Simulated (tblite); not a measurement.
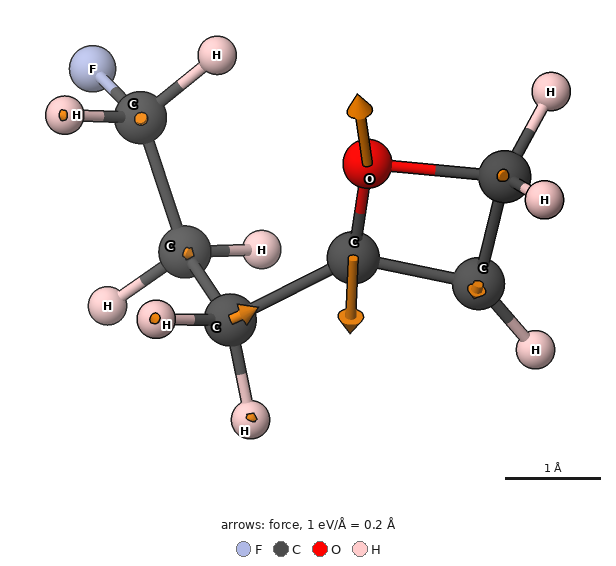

Starting geometry of C$_{6}$H$_{9}$FO with the computed forces as orange arrows. The picture is a ball-and-stick view, seen at a tilt.

The calculation used tblite, GFN2-xTB geometry optimisation, gas phase. 

> Is this structure relaxed? If not, where do the atoms go?

It isn't relaxed: the largest force vector, on a C atom, is 5.14 eV/Å. The final displacements have little in common with the starting forces (cosine between the two patterns 0.21). Over 53 geometry steps the energy falls by 0.384 eV. The atom that moves furthest after the best rigid fit is the F atom (0.22 Å). Largest moves by element: F 0.22 Å, H 0.19 Å, C 0.14 Å, O 0.13 Å. Near-neighbour distances that change, for instance: C–O 1.293 → 1.391 Å, C–C 1.567 → 1.482 Å, C–C 1.354 → 1.338 Å, C–H 1.077 → 1.092 Å. Bond angles that change, for instance: C–C–O 130.8° → 123.9°, C–C–C 133.0° → 139.5°, C–O–C 92.0° → 88.1°.

The GFN2-xTB geometry optimisation behind this (17 atoms in its input) took 0.51 s on one thread of Arm Neoverse N1, with a peak memory of 0.18 GiB. The host was shared with other jobs.
